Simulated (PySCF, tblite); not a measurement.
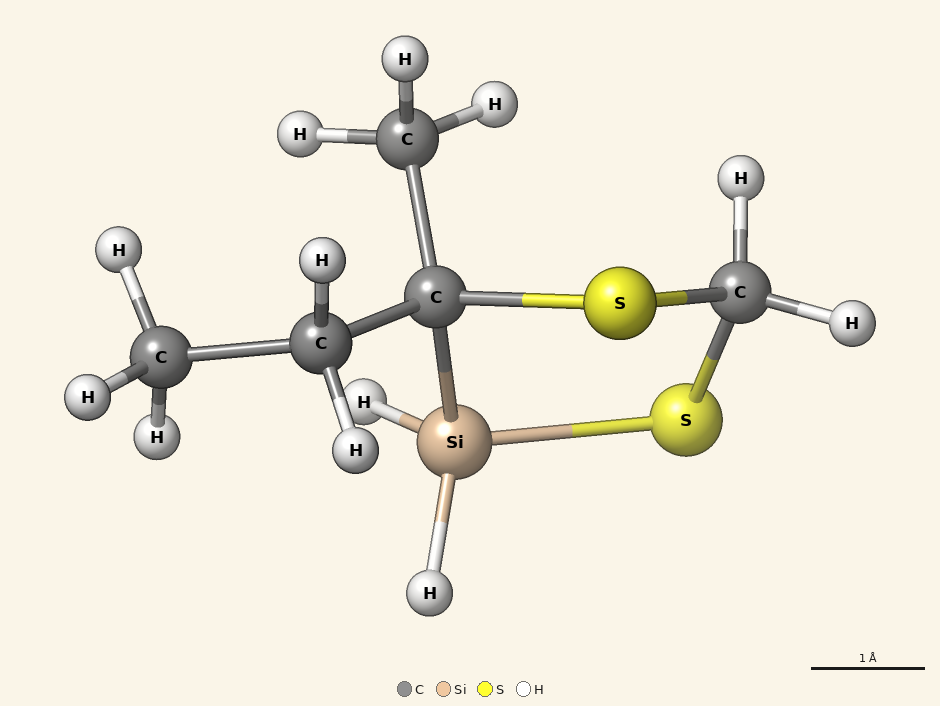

A ball-and-stick model of a molecule. Every bond is drawn as one stick, whatever its order.

The geometry was computed by an optimisation with GFN2-xTB. A GFN2-xTB frequency run at this geometry shows a minimum.

Which formula does it have?

C₅H₁₂S₂Si, 20 atoms: 5 carbon, 12 hydrogen, 2 sulfur and 1 silicon.

Name some functional groups or characteristic bonds that it holds.

Among them: thioether, Si–H bond.

Does it have rings?

Independent rings (smallest set): 1 of 5 members.

More results for the same structure follow; atom numbers are the same in all pictures, views and colours differ.

**Shape**

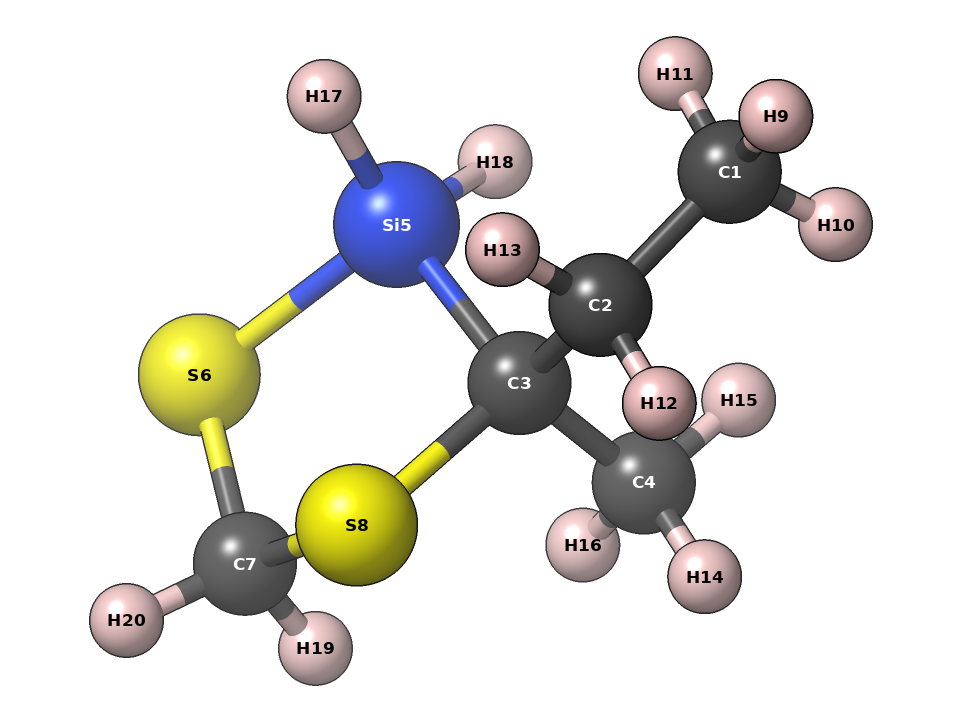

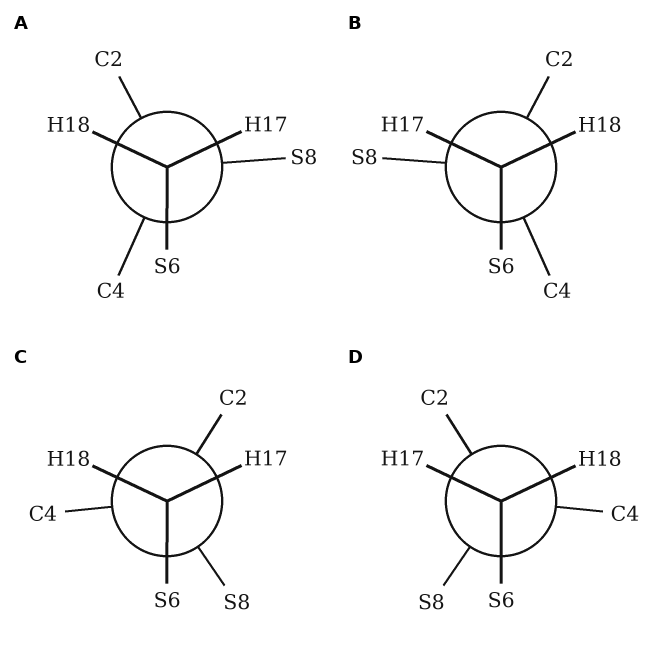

Depth is shown by fading: the farther an atom, the more it takes the colour of the background. Bonds that would overlap in a projection are set slightly apart. A GFN2-xTB frequency run at this geometry shows a minimum.

Which Newman projection shows the view along Si5–C3, with Si5 in front?

C. The torsion angle S6–Si5–C3–S8 is −34°, synclinal (gauche).

**Dipole moment**

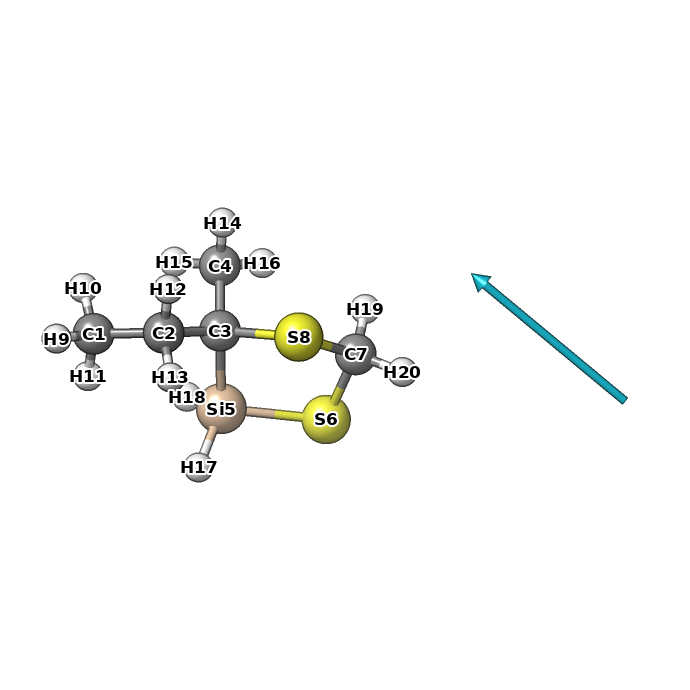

The arrow beside the molecule shows the direction of the dipole moment, from the negative to the positive end (its length means nothing). A GFN2-xTB frequency run at this geometry shows a minimum. Method: PBE0/pcSseg-1, gas phase (PySCF 2.14.0).

Estimate the dipole moment.

2.19 D; it points from the side of H20 to the side of H10 (the outermost atoms at the two ends).

**NMR shielding**

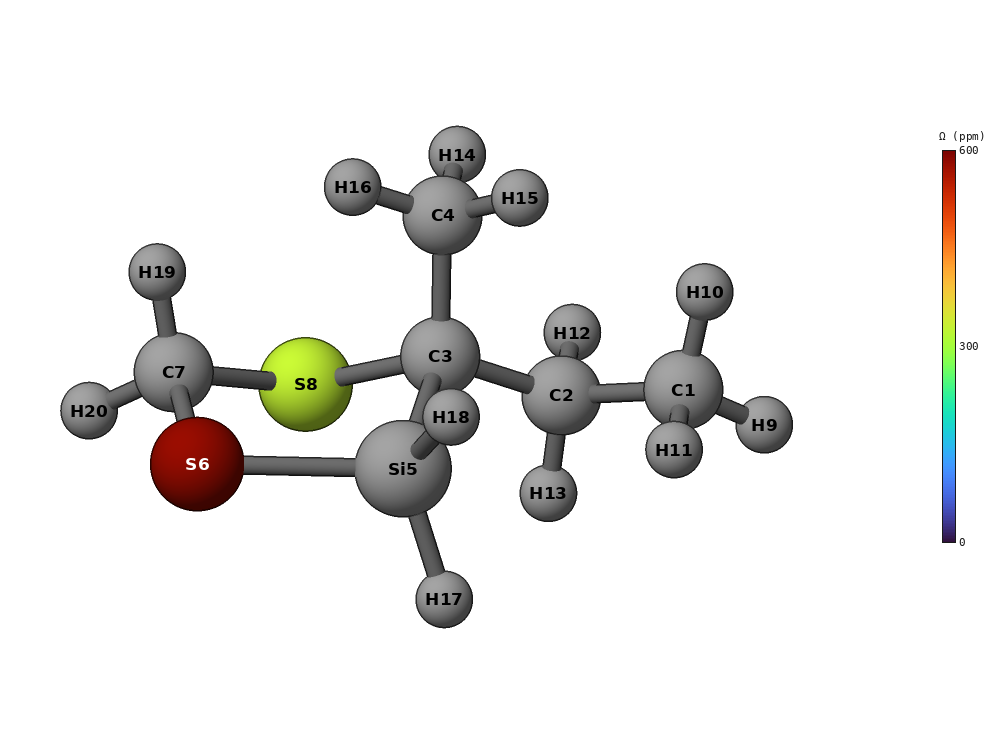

The S atoms are coloured by the span of their shielding tensor. A GFN2-xTB frequency run at this geometry shows a minimum. Level of theory: GIAO PBE0/pcSseg-1 NMR shielding, non-relativistic, gas phase (PySCF 2.14.0). Principal shieldings σ11 ≤ σ22 ≤ σ33, span Ω = σ33 − σ11, skew κ = 3(σiso − σ22)/Ω.

Which S atom has the most anisotropic shielding?

S6, with a span of 580 ppm.

Give the shielding tensors of the S atoms.

| atom | σ11 | σ22 | σ33 | σiso | Ω | κ |
| --- | --- | --- | --- | --- | --- | --- |
| S6 | 354.1 | 574.8 | 934.5 | 621.1 | 580.3 | 0.24 |
| S8 | 213.8 | 323.1 | 543.6 | 360.2 | 329.8 | 0.34 |

Shieldings and span in ppm.

**Ring current**

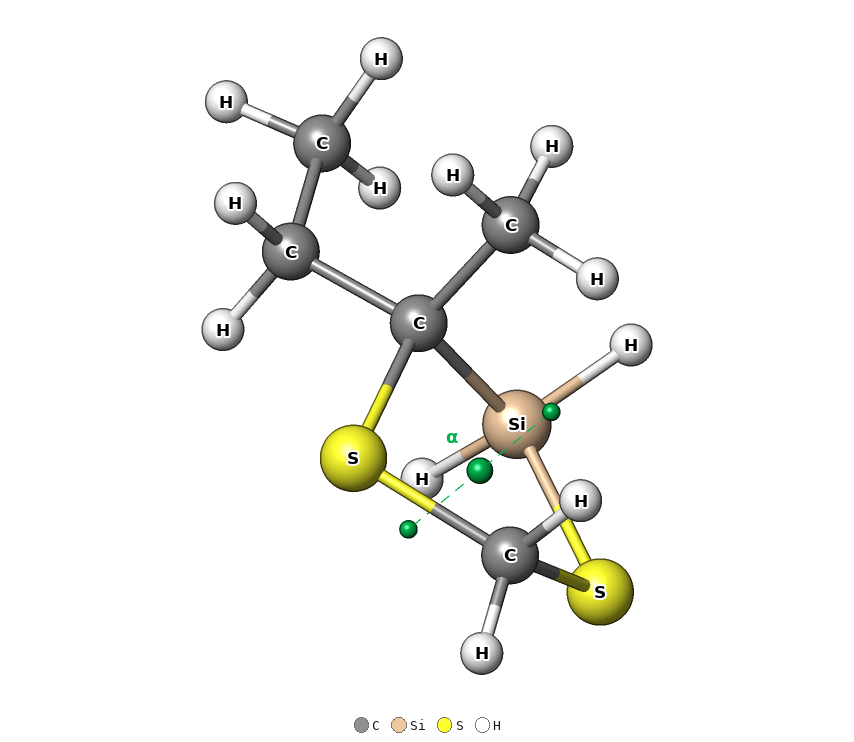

The small points mark where nucleus-independent chemical shifts (NICS) were computed: at the centre of each lettered ring and 1 Å above and below it. A GFN2-xTB frequency run at this geometry shows a minimum. Method: GIAO PBE0/pcSseg-1 NMR shielding, non-relativistic, gas phase (PySCF 2.14.0).

Give NICS(0), NICS(1) and the out-of-plane component NICS(1)zz for each ring (means of the two sides).

| ring | members | NICS(0) | NICS(1) | NICS(1)zz |
| --- | --- | --- | --- | --- |
| α | C2S2Si | −8.0 | −4.5 | −3.2 |

Values in ppm.

What do the values say about the ring currents?

Ring α: weak, as in a non-aromatic ring. NICS is one index among several.

**Quadrupole coupling**

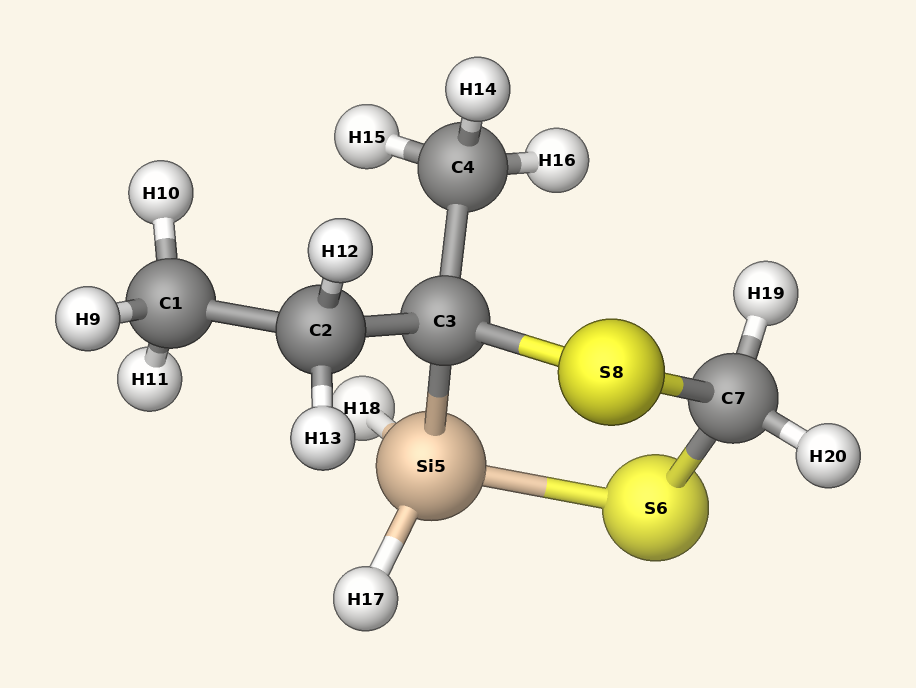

A GFN2-xTB frequency run at this geometry shows a minimum. Electric field gradients from the ground-state density, PBE0/pcSseg-1 (PySCF 2.14.0), non-relativistic apart from any core potentials.

Give the largest field-gradient component, the quadrupole coupling constant and the asymmetry for 33S at S6 (Q = −67.81 mb), 33S at S8 (Q = −67.81 mb), 2H at H9 (Q = 2.86 mb), 2H at H10 (Q = 2.86 mb), 2H at H11 (Q = 2.86 mb), 2H at H12 (Q = 2.86 mb).

```csv
atom,V_zz (a.u.),e²qQ/h (MHz),η
S6,−2.382,38.0,0.93
S8,−3.038,48.4,0.58
H9,0.315,0.212,0.02
H10,0.315,0.212,0.02
H11,0.314,0.211,0.04
H12,0.299,0.201,0.03
```

The geometry is semi-empirical. Around Si such bond lengths and angles can be off by a tenth of an ångström or more and by several degrees, and values that hang on the shape move with them.

Wall times with 20 atoms in the input: PBE0/pcSseg-1 NMR shielding in PySCF, 86 s, on one thread of Arm Neoverse N1. Time covers all that its run computed. The hosts were shared, so the times are rough.
